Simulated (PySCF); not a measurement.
Run report: CH₆AsB, NMR shielding calculation

System: CH₆AsB, SMILES BC[AsH2].
Method: GIAO LDA/def2-SVP NMR shielding, non-relativistic, gas phase (PySCF 2.14.0).

The geometry comes from this level: GFN2-xTB. Figures and captions count atoms from 1; the log counts them from 0 in places.

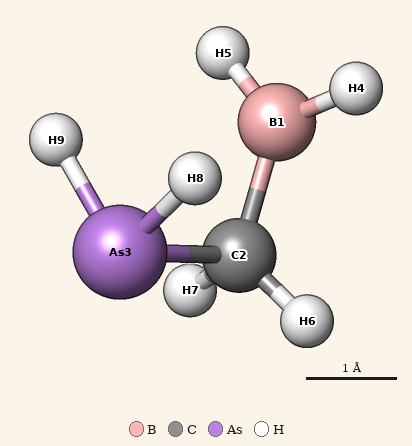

*The input geometry (ball-and-stick view, seen at a tilt; atoms are numbered from 1 in the order of the input).*

Input:
```
{"job": {"kind": "nmr", "xc": "LDA", "basis": "def2-SVP", "pop": false}, "charge": 0, "multiplicity": 1}
B     -0.946117     0.592727    -0.074269
C     -0.323187    -0.795847    -0.318176
As     1.565389    -0.452285     0.274971
H     -0.903917     1.410916    -0.912452
H     -1.402056     0.858248     0.972392
H     -0.250025    -1.141352    -1.351227
H     -0.678852    -1.625095     0.296517
H      1.734354     0.857754    -0.440662
H      1.217972     0.300928     1.527726
```

The first line tells a small driver script what to run in PySCF; the rest is the geometry in Å.

Run on 1 CPU thread, shared host.

Command:
```bash
OMP_NUM_THREADS=1 python <driver script> task.json out
```

Output:
```
coarse grid: 32528 points
cycle   1  E = -2298.0419058899  dE = -7.581e-01  |g| = 5.028e-01  |ddm| = 2.887e+00
cycle   2  E = -2297.9162754350  dE =  1.256e-01  |g| = 8.097e-01  |ddm| = 1.320e+00
cycle   3  E = -2298.0958532229  dE = -1.796e-01  |g| = 1.302e-01  |ddm| = 1.008e+00
cycle   4  E = -2298.1019508651  dE = -6.098e-03  |g| = 1.517e-02  |ddm| = 2.144e-01
cycle   5  E = -2298.1020256382  dE = -7.477e-05  |g| = 9.275e-03  |ddm| = 4.102e-02
cycle   6  E = -2298.1020505443  dE = -2.491e-05  |g| = 2.222e-03  |ddm| = 1.627e-02
cycle   7  E = -2298.1020518331  dE = -1.289e-06  |g| = 4.481e-04  |ddm| = 3.288e-03
final grid: 67728 points
cycle   8  E = -2298.1020130444  dE =  7.362e-08  |g| = 6.916e-04  |ddm| = 2.434e-03
cycle   9  E = -2298.1020127252  dE =  3.192e-07  |g| = 1.135e-03  |ddm| = 2.627e-03
cycle  10  E = -2298.1020132217  dE = -4.965e-07  |g| = 1.458e-04  |ddm| = 1.716e-03
cycle  11  E = -2298.1020132259  dE = -4.169e-09  |g| = 1.547e-05  |ddm| = 1.786e-04
cycle  12  E = -2298.1020132259  dE = -7.185e-11  |g| = 3.576e-06  |ddm| = 2.011e-05
```

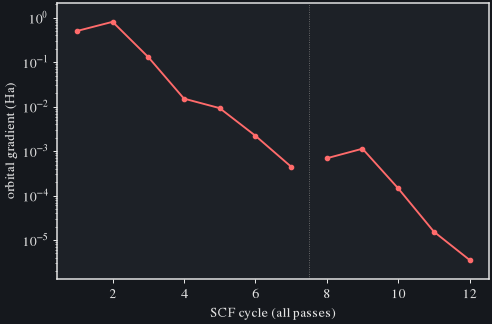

*Convergence of the self-consistent field: orbital gradient against the SCF cycle. The dotted line marks the change from a coarse to the final integration grid.*

The first 7 cycles use a coarse grid, the final grid takes over at cycle 8, and the field converges after 12 cycles in all.

```
converged SCF energy = -2298.1020132259

GIAO shielding tensors (ppm)
atom      isotropic    diamagn.    paramagn.     s11        s22        s33       span
  0 B       54.086     198.943    -144.857      4.772     14.776    142.711    137.939
  1 C      173.157     243.792     -70.635    150.440    167.973    201.056     50.616
  2 As    2062.032    2874.006    -811.974   1733.636   2152.098   2300.363    566.727
  3 H       24.963      31.086      -6.123     20.259     24.969     29.659      9.400
  4 H       24.958      31.074      -6.117     20.276     24.978     29.619      9.344
  5 H       29.265      28.725       0.539     24.013     25.722     38.060     14.047
  6 H       29.270      28.728       0.543     23.999     25.735     38.076     14.077
  7 H       29.345      28.796       0.549     21.842     23.910     42.283     20.441
  8 H       29.340      28.793       0.547     21.878     23.952     42.190     20.311
```

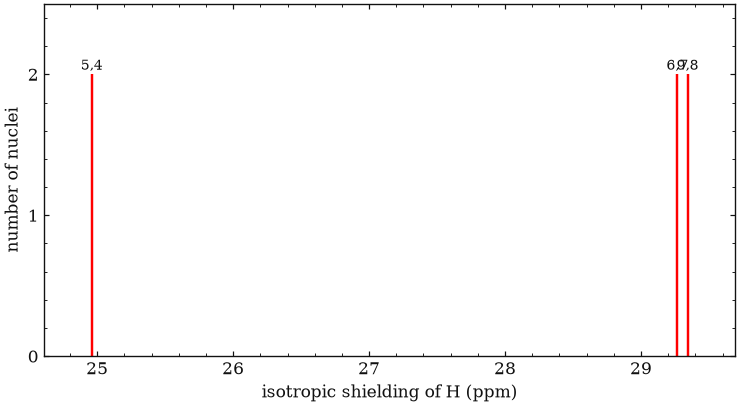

*Isotropic shieldings of the hydrogen nuclei in this fixed geometry, labelled by atom number; shielding grows to the right, so chemical shift grows to the left.*

The least shielded is H5 (25.0 ppm), the most shielded H8 (29.3 ppm).

Summary:

```csv
quantity,value
outcome,converged
total energy,−2298.102013 hartree
HOMO,−6.68 eV
LUMO,−2.11 eV
dipole moment,1.04 D
"isotropic shielding, B",54.1 ppm
"isotropic shielding, C",173.2 ppm
"isotropic shielding, As",2062.0 ppm
"isotropic shielding, H",25.0 to 29.3 ppm
wall time,7 s
peak memory,0.46 GiB
```

Remarks:

Settings chosen away from the usual ones: LDA/def2-SVP. Spin–orbit coupling is left out, which matters for the heavy atoms.

Hardware used: one thread of Intel Xeon Platinum 8259CL. The machine was shared with other jobs.
